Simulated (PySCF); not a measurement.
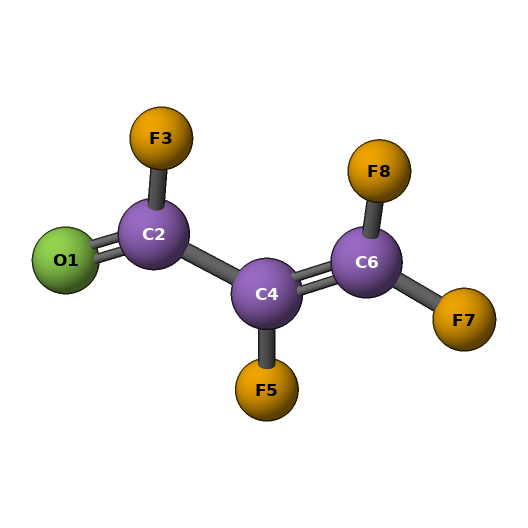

The questions are on isotropic NMR shieldings of the F atoms. Computed geometry: GFN2-xTB optimisation. No frequency run is at hand to confirm it as a minimum. Level of theory: GIAO PBE0/pcSseg-1 NMR shielding, non-relativistic, gas phase (PySCF 2.14.0).

Which F atom is the most shielded (lowest chemical shift)?

Answer. F5 (374.1 ppm).

Which F atom is the least shielded (highest chemical shift)?

Answer. F3 (148.0 ppm).

How wide is the range of F shifts?

Answer. 226.1 ppm.

List the isotropic NMR shieldings of the F atoms.

```json
{"atom": "F3", "σ (ppm)": "148.0"}
{"atom": "F5", "σ (ppm)": "374.1"}
{"atom": "F7", "σ (ppm)": "245.0"}
{"atom": "F8", "σ (ppm)": "253.6"}
```

Run time: the PBE0/pcSseg-1 NMR shielding run behind this (8 atoms in its input) took 35 s of wall time on one thread (processor not recorded).
